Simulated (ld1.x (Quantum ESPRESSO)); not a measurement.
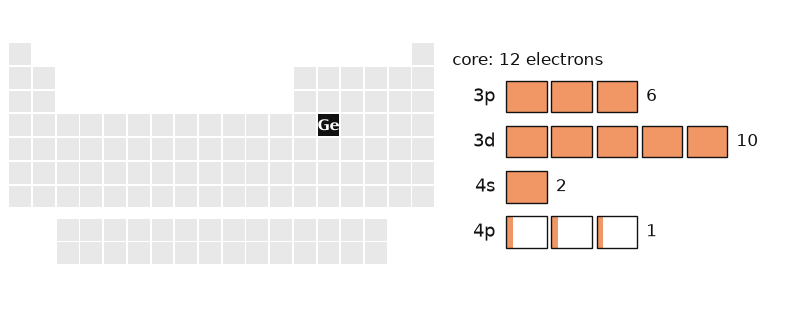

Left, the place of germanium in the periodic table; right, the valence shells of the reference configuration: a box for each of the 2l + 1 orbitals, shaded by the share of the shell that is filled, with the electron count at the right.

Pseudopotential generation for Ge (part 1 of 2)

- system: germanium (Ge, Z = 32), core [Ne] 3s2, reference valence 3p6 3d10 4s2 4p1 (an ion of charge +1), valence charge 20.
- method: ultrasoft potential, PBEsol, scalar-relativistic, made with ld1.x (Quantum ESPRESSO) 7.5

## Input file
```
 &input
   title='Ge', zed=32., rel=1, dft='PBESOL', iswitch=3,
   config='[Ar] 3d10 4s2 4p1',
   nld=3, rlderiv=2.00, eminld=-11.0, emaxld=5.0, deld=0.04
 /
 &inputp
   pseudotype=3, tm=.true., lloc=-1, rcloc=0.90,
   nlcc=.true., new_core_ps=.true.,
   file_pseudopw='Ge.UPF', file_wfcaegen='ae.wfc', file_wfcncgen='nc.wfc', file_beta='beta', file_chi='chi', file_wfcusgen='us.wfc'
 /
6
4S  1  0   2.00   0.00  1.45  1.85  0.0
4S  1  0   0.00  -0.90  1.45  1.85  0.0
3P  2  1   6.00   0.00  0.95  1.25  0.0
4P  3  1   1.00   0.00  0.95  1.25  0.0
3D  3  2  10.00   0.00  0.75  0.95  0.0
3D  3  2   0.00  -0.55  0.75  0.95  0.0
 &test
   configts(1)='3p6 3d10 4s2 4p1'
 /
```

## Input of the test run
```
 &input
   title='Ge', zed=32., rel=1, dft='PBESOL', iswitch=2,
   config='[Ar] 3d10 4s2 4p1'
 /
 &test
   file_pseudo='Ge.UPF', nconf=8,
   configts(1)='3p6 3d10 4s2 4p1',
   configts(2)='3p6 3d10 4s2 4p2',
   configts(3)='3p6 3d10 4s2 4p0',
   configts(4)='3p6 3d10 4s1 4p0',
   configts(5)='3p6 3d9 4s2 4p3',
   configts(6)='3p6 3d10 4s2 4p1.5',
   configts(7)='3p5 3d10 4s2 4p2',
   configts(8)='3p6 3d10 4s0 4p0'
 /
```

Hardware: 1 CPU thread, shared host.

Launched with:
```bash
ld1.x < Ge.in > Ge.out
```

## The program's output
```
     Program LD1 v.7.5
     --------------------------- All-electron run ----------------------------

     Ge
     scalar relativistic calculation

     atomic number is 32.00
     dft =PBESOL   lsd =0 sic =0 latt =0  beta=0.20 tr2=1.0E-14
     Exchange-correlation= PBESOL
                           (   1   4  10   8   0   0   0)
     mesh =1207 r(mesh) = 100.41023 a.u. xmin = -7.00 dx = 0.01250
     1 Ry =  13.60569312 eV, c = 137.03599908

     n l     nl                  e(Ry)          e(Ha)          e(eV)
     1 0     1S 1( 2.00)      -805.6296      -402.8148    -10961.1489
     2 0     2S 1( 2.00)      -101.4054       -50.7027     -1379.6914
     2 1     2P 1( 6.00)       -88.7234       -44.3617     -1207.1430
     3 0     3S 1( 2.00)       -13.0211        -6.5105      -177.1609
     3 1     3P 1( 6.00)        -9.1485        -4.5742      -124.4710
     3 2     3D 1(10.00)        -2.8178        -1.4089       -38.3376
     4 0     4S 1( 2.00)        -1.4621        -0.7310       -19.8927
     4 1     4P 1( 1.00)        -0.8273        -0.4137       -11.2564

     final scf error:  8.9E-15 reached in  32 iterations

     Etot =   -4194.042153 Ry,   -2097.021076 Ha,  -57062.850477 eV

     Ekin =    4269.638399 Ry,    2134.819200 Ha,   58091.389806 eV
     Encl =  -10091.452949 Ry,   -5045.726475 Ha, -137301.211991 eV
     Eh   =    1783.196705 Ry,     891.598352 Ha,   24261.627144 eV
     Exc  =    -155.424308 Ry,     -77.712154 Ha,   -2114.655437 eV

     normalization and overlap integrals

     s(1S/1S) =  1.000000  <r> =   0.0470  <r2> =    0.0030  r(max) =   0.0309
     s(2S/2S) =  1.000000  <r> =   0.2102  <r2> =    0.0521  r(max) =   0.1754
     s(2P/2P) =  1.000000  <r> =   0.1838  <r2> =    0.0414  r(max) =   0.1418
     s(3S/3S) =  1.000000  <r> =   0.6247  <r2> =    0.4503  r(max) =   0.5402
     s(3P/3P) =  1.000000  <r> =   0.6474  <r2> =    0.4936  r(max) =   0.5402
     s(3D/3D) =  1.000000  <r> =   0.7351  <r2> =    0.6928  r(max) =   0.5012
     s(4S/4S) =  1.000000  <r> =   2.0275  <r2> =    4.7096  r(max) =   1.7062
     s(4P/4P) =  1.000000  <r> =   2.5415  <r2> =    7.4976  r(max) =   2.0839

     ------------------------ End of All-electron run ------------------------

     --------------------- Generating US pseudopotential ---------------------

      Generating local potential from pseudized AE potential:
      Matching radius rcloc =   0.9000

      Local pseudo, rcloc= 0.891 Estimated cut-off energy=    30.69 Ry

      Computing core charge for nlcc:

       r > 0.28 : true rho core
      Core charge pseudized with two Bessel functions
      Integrated core pseudo-charge :   9.78

      Wfc   4S  rcut= 1.432  Using Troullier-Martins method
      Wfc-us  4S rcutus= 1.839  Estimated cut-off energy=    13.46 Ry

      Wfc   4S  rcut= 1.432  Using Troullier-Martins method
      Wfc-us  4S rcutus= 1.839  Estimated cut-off energy=    14.43 Ry

      Wfc   3P  rcut= 0.960  Using Troullier-Martins method
      Wfc-us  3P rcutus= 1.264  Estimated cut-off energy=    54.29 Ry

      Wfc   4P  rcut= 0.960  Using Troullier-Martins method
      Wfc-us  4P rcutus= 1.264  Estimated cut-off energy=   103.30 Ry

      Wfc   3D  rcut= 0.748  Using Troullier-Martins method
      Wfc-us  3D rcutus= 0.960  Estimated cut-off energy=   125.88 Ry

      Wfc   3D  rcut= 0.748  Using Troullier-Martins method
      Wfc-us  3D rcutus= 0.960  Estimated cut-off energy=   148.25 Ry

     ------------------- End of pseudopotential generation -------------------

     --------------------------- All-electron run ----------------------------

     Ge
     scalar relativistic calculation

     atomic number is 32.00
     dft =PBESOL   lsd =0 sic =0 latt =0  beta=0.20 tr2=1.0E-14
     Exchange-correlation= PBESOL
                           (   1   4  10   8   0   0   0)
     mesh =1207 r(mesh) = 100.41023 a.u. xmin = -7.00 dx = 0.01250
     1 Ry =  13.60569312 eV, c = 137.03599908

     n l     nl                  e(Ry)          e(Ha)          e(eV)
     1 0     1S 1( 2.00)      -805.6296      -402.8148    -10961.1489
     2 0     2S 1( 2.00)      -101.4054       -50.7027     -1379.6914
     2 1     2P 1( 6.00)       -88.7234       -44.3617     -1207.1430
     3 0     3S 1( 2.00)       -13.0211        -6.5105      -177.1609
     3 1     3P 1( 6.00)        -9.1485        -4.5742      -124.4710
     3 2     3D 1(10.00)        -2.8178        -1.4089       -38.3376
     4 0     4S 1( 2.00)        -1.4621        -0.7310       -19.8927
     4 1     4P 1( 1.00)        -0.8273        -0.4137       -11.2564

     final scf error:  8.9E-15 reached in  32 iterations

     Etot =   -4194.042153 Ry,   -2097.021076 Ha,  -57062.850477 eV

     Ekin =    4269.638399 Ry,    2134.819200 Ha,   58091.389806 eV
     Encl =  -10091.452949 Ry,   -5045.726475 Ha, -137301.211991 eV
     Eh   =    1783.196705 Ry,     891.598352 Ha,   24261.627144 eV
     Exc  =    -155.424308 Ry,     -77.712154 Ha,   -2114.655437 eV

     normalization and overlap integrals

     s(1S/1S) =  1.000000  <r> =   0.0470  <r2> =    0.0030  r(max) =   0.0309
     s(2S/2S) =  1.000000  <r> =   0.2102  <r2> =    0.0521  r(max) =   0.1754
     s(2P/2P) =  1.000000  <r> =   0.1838  <r2> =    0.0414  r(max) =   0.1418
     s(3S/3S) =  1.000000  <r> =   0.6247  <r2> =    0.4503  r(max) =   0.5402
     s(3P/3P) =  1.000000  <r> =   0.6474  <r2> =    0.4936  r(max) =   0.5402
     s(3D/3D) =  1.000000  <r> =   0.7351  <r2> =    0.6928  r(max) =   0.5012
     s(4S/4S) =  1.000000  <r> =   2.0275  <r2> =    4.7096  r(max) =   1.7062
     s(4P/4P) =  1.000000  <r> =   2.5415  <r2> =    7.4976  r(max) =   2.0839

     ------------------------ End of All-electron run ------------------------

     Computing logarithmic derivative in   1.99478
     Computing logarithmic derivative in   1.99478
     Computing the partial wave expansion
     R is outside the sphere for l=    0 j= 0.00
     R is outside the sphere for l=    0 j= 0.00
     R is outside the sphere for l=    1 j= 0.00
     R is outside the sphere for l=    1 j= 0.00
     R is outside the sphere for l=    2 j= 0.00
     R is outside the sphere for l=    2 j= 0.00

     ---------------------- Testing the pseudopotential ----------------------

     Ge
     scalar relativistic calculation

     atomic number is 32.00   valence charge is 20.00
     dft =PBESOL   lsd =0 sic =0 latt =0  beta=0.20 tr2=1.0E-14
     mesh =1207 r(mesh) = 100.41023 xmin = -7.00 dx = 0.01250

     n l     nl             e AE (Ry)        e PS (Ry)    De AE-PS (Ry)
     2 1     3P   1( 6.00)       -9.14845       -9.17395        0.02550  !
     3 2     3D   1(10.00)       -2.81776       -2.84511        0.02735  !
     1 0     4S   1( 2.00)       -1.46208       -1.48766        0.02558  !
     3 1     4P   1( 1.00)       -0.82733       -0.74704       -0.08030  !

     eps = 5.6E-15  iter = 18

     Etot =   -4194.042153 Ry,   -2097.021076 Ha,  -57062.850477 eV
     Etotps =  -520.788711 Ry,    -260.394355 Ha,   -7085.691383 eV

     Ekin =     143.055358 Ry,      71.527679 Ha,    1946.367302 eV
     Encl =   -1051.458108 Ry,    -525.729054 Ha,  -14305.816354 eV
     Ehrt =     386.930750 Ry,     193.465375 Ha,    5264.461045 eV
     Ecxc =    -105.513936 Ry,     -52.756968 Ha,   -1435.590231 eV
     (Ecc =     -56.706317 Ry,     -28.353159 Ha,    -771.528751 eV)
     Epseu=     106.197225 Ry,      53.098613 Ha,    1444.886855 eV

     ---------------------- End of pseudopotential test ----------------------
```

## Output of the test run (extracts)
```
     ---------------------- Testing the pseudopotential ----------------------

     Ge
     scalar relativistic calculation

     atomic number is 32.00   valence charge is 20.00
     dft =PBESOL   lsd =0 sic =0 latt =0  beta=0.20 tr2=1.0E-14
     mesh =1207 r(mesh) = 100.41023 xmin = -7.00 dx = 0.01250

     n l     nl             e AE (Ry)        e PS (Ry)    De AE-PS (Ry)
     2 1     3P   1( 6.00)       -9.14845       -9.17395        0.02550  !
     3 2     3D   1(10.00)       -2.81776       -2.84511        0.02735  !
     1 0     4S   1( 2.00)       -1.46208       -1.48766        0.02558  !
     3 1     4P   1( 1.00)       -0.82733       -0.74704       -0.08030  !

     eps = 5.6E-15  iter = 18

     Etot =   -4194.042153 Ry,   -2097.021076 Ha,  -57062.850477 eV
     Etotps =  -520.788711 Ry,    -260.394355 Ha,   -7085.691383 eV

     Ekin =     143.055358 Ry,      71.527679 Ha,    1946.367302 eV
     Encl =   -1051.458108 Ry,    -525.729054 Ha,  -14305.816354 eV
     Ehrt =     386.930750 Ry,     193.465375 Ha,    5264.461045 eV
     Ecxc =    -105.513936 Ry,     -52.756968 Ha,   -1435.590231 eV
     (Ecc =     -56.706317 Ry,     -28.353159 Ha,    -771.528751 eV)
     Epseu=     106.197225 Ry,      53.098613 Ha,    1444.886855 eV

     ---------------------- End of pseudopotential test ----------------------

     ---------------------- Testing the pseudopotential ----------------------

     Ge
     scalar relativistic calculation

     atomic number is 32.00   valence charge is 20.00
     dft =PBESOL   lsd =0 sic =0 latt =0  beta=0.20 tr2=1.0E-14
     mesh =1207 r(mesh) = 100.41023 xmin = -7.00 dx = 0.01250

     n l     nl             e AE (Ry)        e PS (Ry)    De AE-PS (Ry)
     2 1     3P   1( 6.00)       -8.48363       -8.55508        0.07145  !
     3 2     3D   1(10.00)       -2.15441       -2.22759        0.07318  !
     1 0     4S   1( 2.00)       -0.86312       -0.92403        0.06091  !
     3 1     4P   1( 2.00)       -0.28641       -0.25243       -0.03398  !

     eps = 4.4E-15  iter = 17

     Etot =   -4194.589934 Ry,   -2097.294967 Ha,  -57070.303424 eV
     Etotps =  -521.279418 Ry,    -260.639709 Ha,   -7092.367787 eV
     dEtot_ae =      -0.547781 Ry
     dEtot_ps =      -0.490707 Ry,   Delta E=      -0.057075 Ry

     Ekin =     144.184208 Ry,      72.092104 Ha,    1961.726093 eV
     Encl =   -1063.895282 Ry,    -531.947641 Ha,  -14475.032722 eV
     Ehrt =     398.807347 Ry,     199.403673 Ha,    5426.050376 eV
     Ecxc =    -105.925612 Ry,     -52.962806 Ha,   -1441.191377 eV
     (Ecc =     -56.706317 Ry,     -28.353159 Ha,    -771.528751 eV)
     Epseu=     105.549922 Ry,      52.774961 Ha,    1436.079844 eV

     ---------------------- End of pseudopotential test ----------------------

     ---------------------- Testing the pseudopotential ----------------------

     Ge
     scalar relativistic calculation

     atomic number is 32.00   valence charge is 20.00
     dft =PBESOL   lsd =0 sic =0 latt =0  beta=0.20 tr2=1.0E-14
     mesh =1207 r(mesh) = 100.41023 xmin = -7.00 dx = 0.01250

     n l     nl             e AE (Ry)        e PS (Ry)    De AE-PS (Ry)
     2 1     3P   1( 6.00)       -9.95258       -9.95690        0.00432
     3 2     3D   1(10.00)       -3.61817       -3.62350        0.00533  !
     1 0     4S   1( 2.00)       -2.15220       -2.15156       -0.00063
     3 1     4P   1( 0.00)       -1.45534       -1.33436       -0.12098  !

     eps = 3.1E-15  iter =  9

     Etot =   -4192.906700 Ry,   -2096.453350 Ha,  -57047.401848 eV
     Etotps =  -519.754832 Ry,    -259.877416 Ha,   -7071.624739 eV
     dEtot_ae =       1.135453 Ry
     dEtot_ps =       1.033879 Ry,   Delta E=       0.101574 Ry

     Ekin =     140.249486 Ry,      70.124743 Ha,    1908.191463 eV
     Encl =   -1035.628182 Ry,    -517.814091 Ha,  -14090.439233 eV
     Ehrt =     372.674163 Ry,     186.337081 Ha,    5070.490290 eV
     Ecxc =    -104.985634 Ry,     -52.492817 Ha,   -1428.402318 eV
     (Ecc =     -56.706317 Ry,     -28.353159 Ha,    -771.528751 eV)
     Epseu=     107.935336 Ry,      53.967668 Ha,    1468.535059 eV

     ---------------------- End of pseudopotential test ----------------------

     ---------------------- Testing the pseudopotential ----------------------

     Ge
     scalar relativistic calculation

     atomic number is 32.00   valence charge is 20.00
     dft =PBESOL   lsd =0 sic =0 latt =0  beta=0.20 tr2=1.0E-14
     mesh =1207 r(mesh) = 100.41023 xmin = -7.00 dx = 0.01250

     n l     nl             e AE (Ry)        e PS (Ry)    De AE-PS (Ry)
     2 1     3P   1( 6.00)      -10.98409      -10.97762       -0.00647  !
     3 2     3D   1(10.00)       -4.63902       -4.63497       -0.00405
     1 0     4S   1( 1.00)       -2.96839       -2.96904        0.00065
     3 1     4P   1( 0.00)       -2.20180       -2.07110       -0.13070  !

     eps = 6.7E-15  iter =  9

     Etot =   -4190.349829 Ry,   -2095.174914 Ha,  -57012.613850 eV
     Etotps =  -517.197762 Ry,    -258.598881 Ha,   -7036.834038 eV
     dEtot_ae =       3.692324 Ry
     dEtot_ps =       3.590949 Ry,   Delta E=       0.101375 Ry

     Ekin =     140.341344 Ry,      70.170672 Ha,    1909.441263 eV
     Encl =   -1015.473302 Ry,    -507.736651 Ha,  -13816.218121 eV
     Ehrt =     354.999730 Ry,     177.499865 Ha,    4830.017389 eV
     Ecxc =    -104.357372 Ry,     -52.178686 Ha,   -1419.854379 eV
     (Ecc =     -56.706317 Ry,     -28.353159 Ha,    -771.528751 eV)
     Epseu=     107.291837 Ry,      53.645919 Ha,    1459.779810 eV

     ---------------------- End of pseudopotential test ----------------------
```

(Continued in part 2.) Outcome of the run: generated, but the overlap operator is not positive, so unusable; the Bessel test doesn't meet the 3d level; the pseudo-atom misses its reference levels by up to 1.09 eV (4p).

Run time: the calculation behind this took 1.9 s on one thread (processor not recorded).
